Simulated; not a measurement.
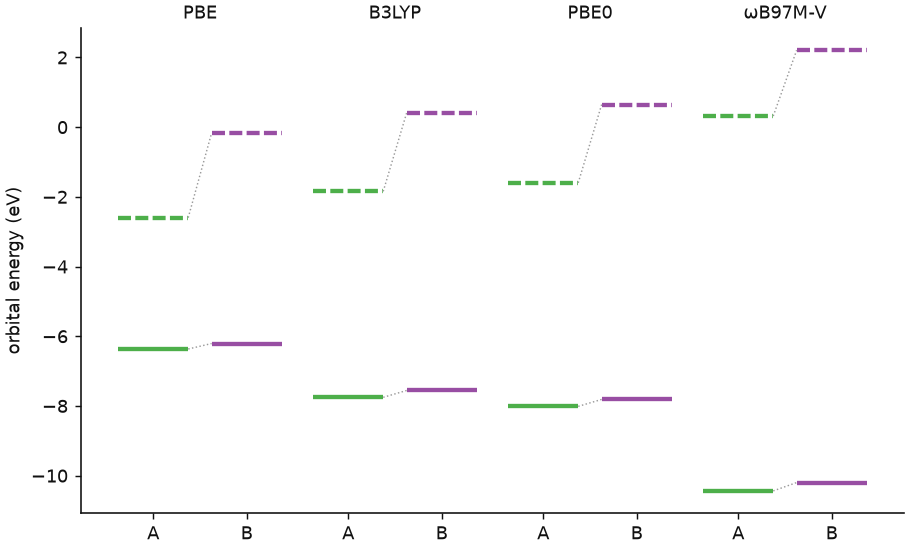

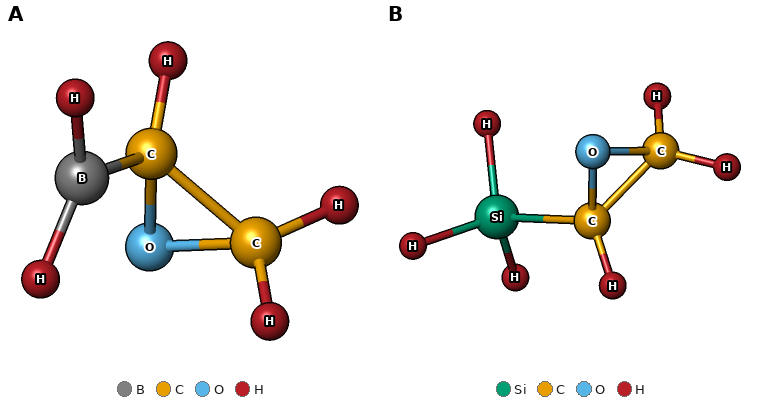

One change: A, C₂H₅BO (SMILES B[C@H]1CO1), becomes B, C₂H₆OSi (SMILES [SiH3][C@H]1CO1). BH₂ on C is replaced by SiH₃. HOMO (solid) and LUMO (dashed) computed in def2-TZVPP at PBE0-D4/def2-TZVP geometries, both minima by their frequencies, gas phase. Empty levels above zero depend strongly on the basis.

Question: What does the change do to HOMO and LUMO?

Answer: PBE: the HOMO rises by 0.16 eV, the LUMO rises by 2.43 eV, and the separation goes from 3.77 to 6.04 eV. B3LYP: the HOMO rises by 0.20 eV, the LUMO rises by 2.25 eV, and the separation goes from 5.91 to 7.96 eV. PBE0: the HOMO rises by 0.20 eV, the LUMO rises by 2.25 eV, and the separation goes from 6.41 to 8.46 eV. ωB97M-V: the HOMO rises by 0.24 eV, the LUMO rises by 1.89 eV, and the separation goes from 10.76 to 12.41 eV.

Question: Do the functionals agree on the effect?

Answer: They agree on the direction for both levels; the HOMO shift lies between 0.16 and 0.24 eV and the LUMO shift between 1.89 and 2.43 eV, while the separations themselves differ by up to 7.0 eV between functionals.
